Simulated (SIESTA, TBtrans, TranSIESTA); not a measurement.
# Transport through 3 layers of MgO(001) between Pt(100) leads (relaxed at zero bias, lead layers held), part 2 of 4

Which level of theory is enough for the transmission of 3 layers of MgO(001) between Pt(100) leads (relaxed at zero bias, lead layers held)? The current runs along the third cell vector; the first and last atoms are layers of the leads.

SIESTA 5.4.2, TranSIESTA 5.4.2 and TBtrans 5.4.2; PBE, numerical atomic orbitals (DZP), PseudoDojo norm-conserving files converted to PSML; other levels are named step by step (the session's first sound run).

So far. Step 2 (Relaxation with the leads held): The path lists 7 of the run's 8 geometries; the energy of the last one is missing from the table. From the first geometry to the last the energy changes by -0.763 eV. Step 3 (Bulk run of the lead): SIESTA lists orbital radii in bohr. The longest on the lead's atoms, 6.39 bohr, is 3.38 Å, so two such orbitals overlap up to 6.77 Å; the nearest atoms of layers two apart are 10.12 Å apart.

### 4. Self-consistent junction, 0 V

This step: PBE, numerical atomic orbitals (DZP), PseudoDojo norm-conserving files converted to PSML; open system by non-equilibrium Green functions (TranSIESTA 5.4.2).

System of this step: 3 layers of MgO(001) between Pt(100) leads as built, then relaxed. The cell holds 19 atoms: 13 Pt, 3 O and 3 Mg. Its edges and angles: a = 2.807 Å, b = 2.807 Å, c = 32.280 Å, α = 90.0°, β = 90.0°, γ = 90.0°. Regions: left electrode layer, 4 atoms (4 Pt); scattering region, 11 atoms (5 Pt, 3 O and 3 Mg); right electrode layer, 4 atoms (4 Pt). The structure's axis is c.

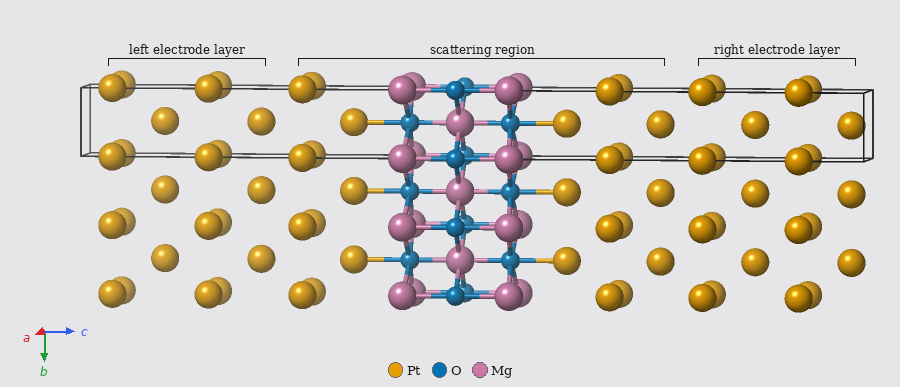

The cell of this step (platinum orange, oxygen blue, magnesium pink). 1×3×1 cells are drawn. Some periodic images of atoms are drawn too.

Now the junction itself. A periodic cycle gives a start, then the density is found from Green functions with open boundaries, summed on a complex contour that starts below the deepest valence shell.

DEV.fdf

```
SystemLabel DEV
NumberOfAtoms 19
NumberOfSpecies 3
%block ChemicalSpeciesLabel
  1 78 Pt
  2 8 O
  3 12 Mg
%endblock ChemicalSpeciesLabel
LatticeConstant 1.0 Ang
%block LatticeVectors
  2.807214 0.000000 0.000000
  0.000000 2.807214 0.000000
  0.000000 0.000000 32.280000
%endblock LatticeVectors
AtomicCoordinatesFormat Ang
%block AtomicCoordinatesAndAtomicSpecies
  0.000000 0.000000 0.992500 1
  1.403607 1.403607 2.977500 1
  0.000000 0.000000 4.962500 1
  1.403607 1.403607 6.947500 1
  -0.000000 0.000000 8.833624 1
  1.403607 1.403607 10.769524 1
  1.403607 1.403607 13.075575 2
  0.000000 -0.000000 12.960266 3
  0.000000 -0.000000 15.143878 2
  1.403607 1.403607 15.143685 3
  1.403607 1.403607 17.220815 2
  -0.000000 0.000000 17.347561 3
  1.403607 1.403607 19.546314 1
  0.000000 0.000000 21.504408 1
  1.403607 1.403607 23.413937 1
  0.000000 0.000000 25.332500 1
  1.403607 1.403607 27.317500 1
  0.000000 0.000000 29.302500 1
  1.403607 1.403607 31.287500 1
%endblock AtomicCoordinatesAndAtomicSpecies
XC.Functional GGA
XC.Authors PBE
PAO.BasisSize DZP
PAO.EnergyShift 0.01 Ry
PAO.SplitNorm 0.15
Mesh.Cutoff 300 Ry
ElectronicTemperature 300 K
Spin non-polarized
MaxSCFIterations 200
SCF.MustConverge true
SCF.DM.Tolerance 0.002
SCF.H.Tolerance 0.03 eV
TS.SCF.DM.Tolerance 0.0001
TS.SCF.H.Tolerance 2.205e-04 Ry
SCF.Mixer.Method Pulay
SCF.Mixer.Weight 0.05
SCF.Mixer.History 10
WriteMullikenPop 1
%block kgrid.MonkhorstPack
  10 0 0 0.0
  0 10 0 0.0
  0 0 2 0.0
%endblock kgrid.MonkhorstPack
%block TS.Elecs
  Left
  Right
%endblock TS.Elecs
%block TS.Elec.Left
  HS ELEC.TSHS
  DM-init bulk
  chemical-potential Left
  semi-inf-direction -A3
  electrode-position 1
  bulk true
  Eta 0.0001 eV
  Out-of-core true
  tbt.Out-of-core false
%endblock TS.Elec.Left
%block TS.Elec.Right
  HS ELEC.TSHS
  DM-init bulk
  chemical-potential Right
  semi-inf-direction +A3
  electrode-position end -1
  bulk true
  Eta 0.0001 eV
  Out-of-core true
  tbt.Out-of-core false
%endblock TS.Elec.Right
%block TS.ChemPots
  Left
  Right
%endblock TS.ChemPots
%block TS.ChemPot.Left
  mu V/2
  contour.eq
    begin
      C-Left
      T-Left
    end
%endblock TS.ChemPot.Left
%block TS.Contour.C-Left
  part circle
  from -120.0 eV + V/2 to -10 kT + V/2
  points 40
  method g-legendre
%endblock TS.Contour.C-Left
%block TS.Contour.T-Left
  part tail
  from prev to inf
  points 10
  method g-fermi
%endblock TS.Contour.T-Left
%block TS.ChemPot.Right
  mu -V/2
  contour.eq
    begin
      C-Right
      T-Right
    end
%endblock TS.ChemPot.Right
%block TS.Contour.C-Right
  part circle
  from -120.0 eV - V/2 to -10 kT - V/2
  points 40
  method g-legendre
%endblock TS.Contour.C-Right
%block TS.Contour.T-Right
  part tail
  from prev to inf
  points 10
  method g-fermi
%endblock TS.Contour.T-Right
TS.Elecs.Neglect.Principal true
TS.Contours.Eq.Pole 2.5 eV
%block TS.Contours.nEq
  neq
%endblock TS.Contours.nEq
%block TS.Contour.nEq.neq
  part line
  from -|V|/2 - 5 kT to |V|/2 + 5 kT
  delta 0.02 eV
  method mid-rule
%endblock TS.Contour.nEq.neq
Diag.ParallelOverK true
SaveElectrostaticPotential true
DM.UseSaveDM true
SolutionMethod transiesta
TS.Voltage 0 eV
TS.SCF.dQ.Converge false
TS.Contours.nEq.Eta 0.005 eV
```

On the command line:

```console
OMP_NUM_THREADS=1 mpirun -n 4 siesta DEV.fdf > dzp.scf0.out
```

Log:

```text
[set-up: chosen lines alone; mixer, timer, moment and ruler lines and repeats of a warning are left out throughout]
                           *  WELCOME TO SIESTA  *
reinit: Reading from file DEV.fdf
reinit: System Label: DEV
Semicore shell(s) with  8 electrons included in the valence for Pt
Semicore shell(s) with  8 electrons included in the valence for Mg
# WARNING: This information might be incomplete!
siesta: System type = bulk
initatomlists: Number of atoms, orbitals, and projectors:     19   313   479
redata: Spin configuration                          = none
redata: Mesh Cutoff                                 =   300.0000 Ry
redata: Max. number of SCF Iter                     =      200
Total number of electrons:   282.000000
siesta: k-grid: Number of k-points = 116
Electrode: Left has very few k-points in the semi-infinite direction, at least 20 is recommended.
ts: Voltage                                         =    0.0000 Volts
ts: Electronic temperature                          =  300.000000 K
ts: Solution method                                 =    BTD
ts:           >> Electrodes <<
ts: >> Left
ts:   Semi-infinite direction for electrode         = negative wrt. E3
ts:   Chemical shift                                =    0.000000 eV
ts:   Electronic temperature                        =  300.000000 K
ts:   Bulk H, S in electrode region                 =    T
ts: >> Right
ts:   Semi-infinite direction for electrode         = positive wrt. E3
ts:   Chemical shift                                =    0.000000 eV
ts:   Electronic temperature                        =  300.000000 K
ts:   Bulk H, S in electrode region                 =    T
ts:            >> Residual contour <<
ts:    Number of poles                              =   16
ts:          >> Equilibrium contour <<
 Left principal cell is perfect!
 Right principal cell is perfect!
Attempting to read DM, EDM from TSDE file... Failed...
Attempting to read DM from file... Failed...
transiesta: Initialization run using siesta
InitMesh: MESH = 30 x 30 x 360 = 324000
InitMesh: Mesh cutoff (required, used) =   300.000   315.641 Ry
[...]
iscf     Eharris(eV)        E_KS(eV)     FreeEng(eV)     dDmax    Ef(eV) dHmax(eV)
   scf:    1   -51739.387886   -52176.810521   -52176.863694  1.197143  0.370054205.252389
   scf:    2   -37167.415607   -47759.705692   -47759.722257  1.720001  3.738112**********
   scf:    3   -51745.652170   -52276.919477   -52276.966494  1.274017 -0.299038 98.843542
   scf:    4   -51991.528159   -52240.582388   -52240.626912  0.474031  0.128304149.622179
   scf:    5   -51888.734372   -52181.102747   -52181.145800  0.255546  0.085728123.998613
   scf:    6   -52078.856115   -52285.361170   -52285.409148  0.331913 -0.095774126.566808
   scf:    7   -52355.913263   -52343.044214   -52343.102474  0.246972 -0.405474 87.830680
   scf:    8   -52065.956709   -52293.896651   -52293.953189  0.251055 -1.064199126.554071
   scf:    9   -52059.312926   -52317.478109   -52317.539101  0.326912 -1.338452130.092772
   scf:   10   -52320.983376   -52372.881733   -52372.936790  0.182462 -1.562977 37.756149
   scf:   11   -51414.769140   -52089.027397   -52089.070244  0.384893 -2.032413254.320881
   scf:   12   -52471.479790   -52368.515848   -52368.571884  0.179876 -2.232908 61.663696
   scf:   13   -52380.930451   -52383.810814   -52383.864957  0.084787 -2.622854  5.705954
   scf:   14   -52384.067227   -52384.047247   -52384.101039  0.021036 -2.722900  3.482702
   scf:   15   -52384.118977   -52384.104669   -52384.158084  0.007083 -2.727821  2.646149
   scf:   16   -52384.132766   -52384.137431   -52384.190416  0.007828 -2.730689  0.758643
   scf:   17   -52384.138215   -52384.139210   -52384.192298  0.002016 -2.730055  1.148871
   scf:   18   -52384.137831   -52384.139930   -52384.193266  0.012385 -2.743992  1.029934
   scf:   19   -52384.145846   -52384.144241   -52384.197655  0.003792 -2.740315  0.684167
   scf:   20   -52384.140229   -52384.144518   -52384.197944  0.002068 -2.743505  0.576658
   scf:   21   -52384.146307   -52384.146030   -52384.199455  0.001811 -2.738803  0.172774
   scf:   22   -52384.146283   -52384.146208   -52384.199630  0.001742 -2.735626  0.053817
   scf:   23   -52384.146079   -52384.146179   -52384.199622  0.000774 -2.735108  0.152263
   scf:   24   -52384.146364   -52384.146304   -52384.199743  0.000904 -2.738387  0.048778
[... further lines left out ...]
ts-q:   137.503    71.307     0.552    71.307     0.609 -0.281E-01
ts-scf:   12   -62196.899192   -62195.910926   -62195.910926  0.017116 -2.740754  2.965325
ts-q:   137.538    71.307     0.562    71.307     0.606  0.132E-01
ts-scf:   13   -62196.846514   -62196.384534   -62196.384534  0.005227 -2.740754  0.905051
ts-q:   137.548    71.307     0.564    71.307     0.601  0.191E-01
ts-scf:   14   -62196.243053   -62196.315838   -62196.315838  0.002772 -2.740754  0.164677
ts-q:   137.550    71.307     0.565    71.307     0.599  0.212E-01
ts-scf:   15   -62196.499038   -62196.407718   -62196.407718  0.001266 -2.740754  0.110557
ts-q:   137.549    71.307     0.565    71.307     0.599  0.212E-01
ts-scf:   16   -62196.455261   -62196.431521   -62196.431521  0.000491 -2.740754  0.034574
ts-q:   137.548    71.307     0.565    71.307     0.599  0.190E-01
ts-scf:   17   -62196.432167   -62196.431889   -62196.431889  0.001367 -2.740754  0.082558
ts-q:   137.549    71.307     0.565    71.307     0.599  0.200E-01
ts-scf:   18   -62196.450058   -62196.440987   -62196.440987  0.000362 -2.740754  0.023478
ts-q:   137.551    71.307     0.565    71.307     0.599  0.224E-01
ts-scf:   19   -62196.413017   -62196.427050   -62196.427050  0.001125 -2.740754  0.056420
ts-q:   137.550    71.307     0.565    71.307     0.598  0.209E-01
ts-scf:   20   -62196.383047   -62196.405048   -62196.405048  0.000200 -2.740754  0.005132
ts-q:   137.550    71.307     0.565    71.307     0.598  0.208E-01
ts-scf:   21   -62196.401256   -62196.403152   -62196.403152  0.000027 -2.740754  0.003349
ts-q:   137.550    71.307     0.565    71.307     0.599  0.208E-01
ts-scf:   22   -62196.415447   -62196.409300   -62196.409300  0.000099 -2.740754  0.003419
ts-q:   137.550    71.307     0.565    71.307     0.599  0.208E-01
ts-scf:   23   -62196.413321   -62196.411310   -62196.411310  0.000045 -2.740754  0.001099
SCF Convergence by DM+H criterion
max |DM_out - DM_in|         :     0.0000448415
max |H_out - H_in|      (eV) :     0.0010991065
     Q(TS) - Q(dev)          :     0.0207533945
SCF cycle converged after 23 iterations
[...]
siesta: E_KS(eV) =           -52380.4834
[...]
Max    5.926209    constrained
[...]
Max    5.926209    constrained
[...]
transiesta: Charge distribution, target =    282.00000
Total charge                  [Q]  :    282.02075
Device                        [D]  :    137.54995
Left                          [E1] :    71.30736
Left                 / device [C1] :     0.56491
Right                         [E2] :    71.30736
Right                / device [C2] :     0.59854
Other                         [O]  :      0.69264
Excess charge                [dQ]  :  2.07534E-02
[...]
siesta: Final energy (eV):
siesta:  Band Struct. =   -9267.732381
siesta:       Kinetic =   16867.393608
siesta:       Hartree =   11769.102667
siesta:         Edftu =       0.000000
siesta:       Eso     =       0.000000
siesta:    Ext. field =       0.000000
siesta:         Exch. =   -8834.020286
siesta:         Corr. =    -568.252183
siesta:     Bulk bias =       0.000000
siesta:   Exch.-corr. =   -9402.272470
siesta:  Ion-electron =  -42411.848799
siesta:       Ion-ion =  -29202.858440
siesta:       Ekinion =       0.000000
siesta: D3 dispersion =       0.000000
siesta:         Total =  -52380.483434
ts:         E-dN  =       0.000000
ts:     Band Stru =   -4515.314196
ts:       Kinetic =    8774.985128
ts:      Ion-elec =  -44135.368195
ts:         Total =  -62196.411310
siesta:         Fermi =      -2.740754
siesta: Atomic forces (eV/Ang):
siesta:      1    0.000000   -0.000000    0.010764
siesta:      2   -0.000000    0.000000    0.026175
siesta:      3    0.000000   -0.000000    0.163358
siesta:      4   -0.000000    0.000000    5.293618
siesta:      5    0.000000   -0.000000   -5.926209
siesta:      6    0.000000   -0.000003   -0.257782
siesta:      7   -0.000001    0.000006    0.023584
siesta:      8    0.000000   -0.000002    0.050118
siesta:      9   -0.000000    0.000003   -0.015123
siesta:     10    0.000000   -0.000003    0.180227
siesta:     11   -0.000001    0.000005   -0.002168
siesta:     12    0.000000   -0.000002   -0.074997
siesta:     13    0.000000   -0.000003    0.231492
siesta:     14    0.000000   -0.000000    0.167460
siesta:     15    0.000000   -0.000000    4.595118
siesta:     16   -0.000000    0.000000   -4.337670
siesta:     17    0.000000   -0.000000   -0.031249
siesta:     18   -0.000000    0.000000   -0.019954
siesta:     19   -0.000000   -0.000000   -0.005061
siesta: ----------------------------------------
siesta:    Tot   -0.000000    0.000000    0.071702
[...]
WARNING: BASIS_ENTHALPY and BASIS_HARRIS_ENTHALPY files are deprecated. They will be removed in future releases.
[...]
Mulliken Atomic Populations:
Atom #   charge [q] valence [e]  Species
     1     0.000000   18.000000  Pt
     2     0.000001   17.999999  Pt
     3    -0.006403   18.006403  Pt
     4     0.070266   17.929734  Pt
     5    -0.082497   18.082497  Pt
     6     0.029664   17.970336  Pt
     7    -0.952354    6.952354  O
     8     0.928437    9.071563  Mg
     9    -1.068266    7.068266  O
    10     1.078677    8.921323  Mg
    11    -0.945801    6.945801  O
    12     0.921368    9.078632  Mg
    13     0.022944   17.977056  Pt
    14    -0.008195   18.008195  Pt
    15    -0.055647   18.055647  Pt
    16     0.050188   17.949812  Pt
    17    -0.003136   18.003136  Pt
    18     0.000001   17.999999  Pt
    19    -0.000000   18.000000  Pt
--------------------
 Total    -0.020753
[...]
Job completed
Job completed
```

The job ended after 5.4 min (4 MPI ranks of Arm Neoverse V1, shared host; peak memory 0.98 GiB).

This step gave:

```yaml
orbitals: 313
excess_charge_of_the_open_region: 0.0208 e
```

The potential energy less E_F, planar mean oscillates, so the rows of the table below give means over windows of 1.97 Å about each position, cut where the curve ends. Its first 14 maxima inside the range that stand out by 2 % of the span (Å: eV): 2.0: -2.30, 3.9: -2.22, 5.9: -2.09, 7.9: -2.64, 9.8: -3.02, 11.9: -0.965, 14.1: -0.401, 16.2: -0.249, 18.4: -0.835, 20.5: -2.61, 22.4: -3.52, 24.3: -2.70, 26.4: -2.17, 28.3: -2.27. Its first 14 minima: 1.0: -32.2, 3.0: -31.7, 4.9: -31.9, 6.9: -31.5, 8.8: -31.9, 10.8: -32.2, 13.0: -20.7, 15.2: -20.5, 17.3: -20.6, 19.5: -31.4, 21.5: -32.3, 23.4: -32.2, 25.4: -31.6, 27.3: -32.0.

Electrostatic, planar mean. The potential energy less E_F, planar mean by z; means over each step:

```csv
z (Å),"potential energy less E_F, planar mean (eV)"
0.98,-15.7
2.96,-15.6
4.93,-15.5
6.90,-15.2
8.87,-15.7
10.84,-15.6
12.80,-9.14
14.78,-8.45
16.75,-8.29
18.71,-11.4
20.69,-15.9
22.66,-16.9
24.62,-16.0
26.60,-15.2
28.57,-15.5
30.54,-15.5
```

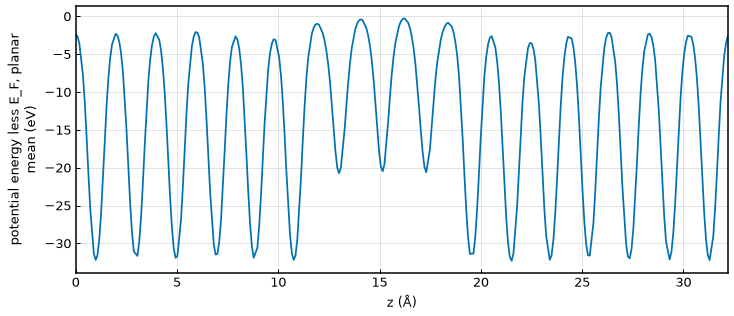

Potential energy less E_F, planar mean, plotted against z.

The open region is not held to a fixed charge; it ends 0.021 electron over neutrality, which is small.

### 5. T(E) at 0 V

This step: PBE, numerical atomic orbitals (DZP), PseudoDojo norm-conserving files converted to PSML; open system by non-equilibrium Green functions (TBtrans 5.4.2).

T(E) comes from the Green function of the saved Hamiltonian with both leads attached, energy by energy.

TBT.fdf

```
TS.Voltage 0 eV
%block TBT.k
  18 0 0 0.0
  0 18 0 0.0
  0 0 1 0.0
%endblock TBT.k
%block TBT.Contour.line
  from -0.62 eV to 0.62 eV
  delta 0.04 eV
  method mid-rule
%endblock TBT.Contour.line
TBT.T.Bulk true
TBT.DOS.Gf true
TBT.T.Eig 0
TBT.Elecs.Eta 0.0001 eV
%include DEV.fdf
```

On the command line:

```console
OMP_NUM_THREADS=1 mpirun -n 4 tbtrans TBT.fdf > dzp.tbt0.out
```

Log:

```text
[set-up: chosen lines alone; mixer, timer, moment and ruler lines and repeats of a warning are left out throughout]
                           *  WELCOME TO TBtrans  *
reinit: Reading from file TBT.fdf
reinit: System Label: DEV
tbt: Number of transport k-points = 164
tbt: Electronic temperature (reference)             =  300.0000 K
tbt: No applied bias
tbt:           >> Electrodes <<
tbt: >> Left
tbt:   Chemical shift                               =    0.000000 eV
tbt:   Electronic temperature                       =  300.000000 K
tbt:   Electrode self-energy imaginary Eta          =  0.1000E-03 eV
tbt: >> Right
tbt:   Chemical shift                               =    0.000000 eV
tbt:   Electronic temperature                       =  300.000000 K
tbt:   Electrode self-energy imaginary Eta          =  0.1000E-03 eV
ts:              >> TBtrans contour <<
 Left principal cell is perfect!
 Right principal cell is perfect!
Region (11): [A]-device
  [ 5 -- 15 ]
  [ 1 -- 4 ]
  [ 16 -- 19 ]
  [ 12 -- 15 ]
Region (3): [TRI] device region
tbt: [memory] sum of electrode and sparse: 6.652 MB
tbt: Estimated file size of DEV.TBT.nc: 6.139 MB
[...]
Currents (ensure entire Fermi function window):
Left -> Right, V [V] / I [A]:  0.00000     V /  0.00000     A
Left -> Right, V [V] / P [W]:  0.00000     V /  0.00000     W
```

Elapsed: 79 s, on 4 MPI ranks; peak memory 0.18 GiB.

Numbers from this step:

* transmission at the Fermi level: 0.007671
* open channels of the lead: 2.132
* conductance: 0.009738 G₀
* conductance per area: 9.57e12 S/m²

One spin. The transmission by energy, zero at the Fermi level:

```csv
energy (eV),transmission
-0.600,0.00358
-0.480,0.00447
-0.320,0.00488
-0.240,0.00752
-0.200,0.00669
-0.080,0.00807
0.000,0.00767
0.040,0.0178
0.080,0.00786
0.200,0.00847
0.320,0.0101
0.480,0.0119
0.600,0.0132
```

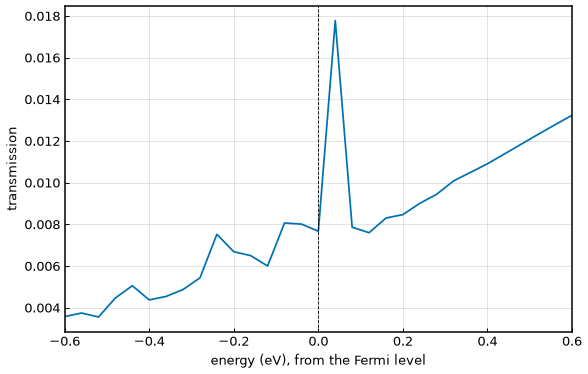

Transmission, plotted against energy.

At the mean Fermi level; k in fractions of b1, b2. Transmission by k, the first 40 of 164 rows:

```csv
k1,k2,weight,t
-0.4444,0,0.006173,0.01787
-0.3889,0,0.006173,0.00823
-0.3333,0,0.006173,0.003113
-0.2778,0,0.006173,2.67e-5
-0.2222,0,0.006173,0.00453
-0.1667,0,0.006173,0.024
-0.1111,0,0.006173,0.0565
-0.05556,0,0.006173,0.04123
0,0,0.003086,0.1438
0.5,0,0.003086,7.10e-8
-0.4444,0.05556,0.006173,3.23e-4
-0.3889,0.05556,0.006173,0.007997
-0.3333,0.05556,0.006173,0.01189
-0.2778,0.05556,0.006173,2.05e-4
-0.2222,0.05556,0.006173,0.00356
-0.1667,0.05556,0.006173,0.01823
-0.1111,0.05556,0.006173,0.04604
-0.05556,0.05556,0.006173,0.06133
0,0.05556,0.006173,0.04123
0.05556,0.05556,0.006173,0.06133
0.1111,0.05556,0.006173,0.04604
0.1667,0.05556,0.006173,0.01823
0.2222,0.05556,0.006173,0.00356
0.2778,0.05556,0.006173,2.05e-4
0.3333,0.05556,0.006173,0.01189
0.3889,0.05556,0.006173,0.007997
0.4444,0.05556,0.006173,3.23e-4
0.5,0.05556,0.006173,0.005649
-0.4444,0.1111,0.006173,0.02522
-0.3889,0.1111,0.006173,0.00349
-0.3333,0.1111,0.006173,0.002
-0.2778,0.1111,0.006173,2.70e-4
-0.2222,0.1111,0.006173,0.00205
-0.1667,0.1111,0.006173,0.01063
-0.1111,0.1111,0.006173,0.0285
-0.05556,0.1111,0.006173,0.04604
0,0.1111,0.006173,0.0565
0.05556,0.1111,0.006173,0.04604
0.1111,0.1111,0.006173,0.0285
0.1667,0.1111,0.006173,0.01063
```

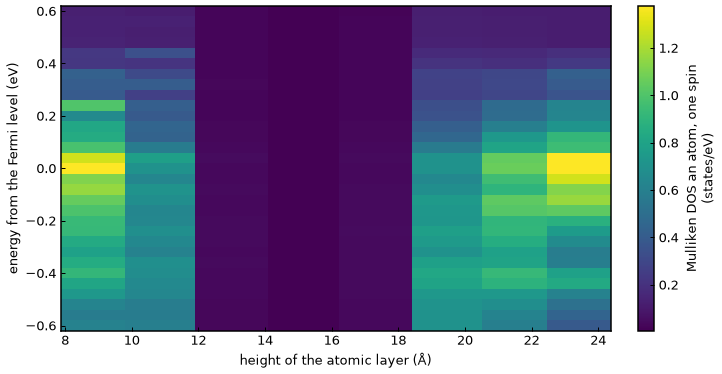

Mulliken DOS an atom, one spin over height of the atomic layer and energy from the Fermi level.

One spin. The open channels of the lead by energy, zero at the Fermi level:

```csv
energy (eV),open channels of the lead
-0.600,2.01
-0.480,2.27
-0.320,2.13
-0.200,2.47
-0.080,2.31
0.000,2.13
0.080,1.90
0.200,1.35
0.320,1.08
0.480,0.781
0.600,0.781
```

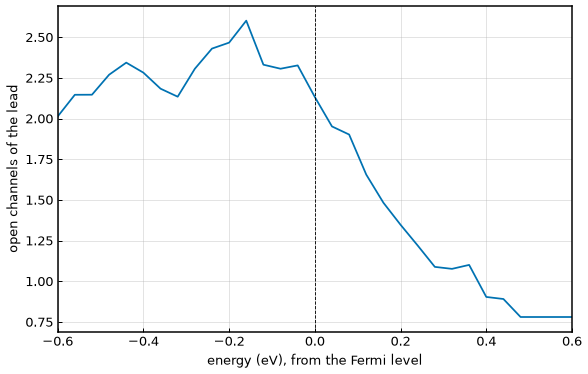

Open channels of the lead, plotted against energy.

One spin; device region. Table of density of states, device by energy, zero at the Fermi level; read off at these points:

```csv
energy (eV),"density of states, device (states/eV)"
-0.600,3.03
-0.520,3.25
-0.400,4.29
-0.320,3.64
-0.240,4.24
-0.120,4.86
-0.040,4.80
0.000,5.46
0.040,5.38
0.120,3.52
0.240,2.97
0.320,1.90
0.400,1.17
0.520,0.717
0.600,0.694
```

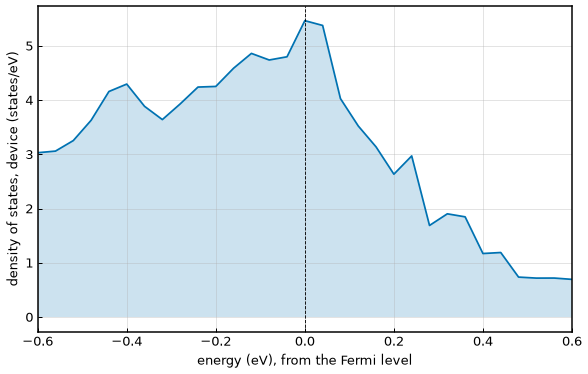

Density of states, device against energy.

The conductance is 0.00974 G0. That is a thermal mean; T at the Fermi level itself gives 0.00767 G0, and T(E) is not smooth near it. By hand: With G0 = 2e²/h = 77.48 µS, G = 0.00974 × 77.48 µS = 0.755 µS, a resistance of 1.33 MΩ a cell. Per area that is a resistance of 0.104 Ω µm². The largest transmission lies at normal incidence, 0.14.

(Part 2 of 4 ends here.)

[Logs are printed without paths, hosts, clocks, repeated set-up lines and the standing remarks that a program may print on its own settings, such as how far it seeks lower states.]

[Hosts, paths, dates, database ids (printed as entryN), source tags and the programs' standing remarks are cut or masked in the printed files.]

[The hand estimate by Mott's formula is printed only where it lies within 25 % of the full integral.]
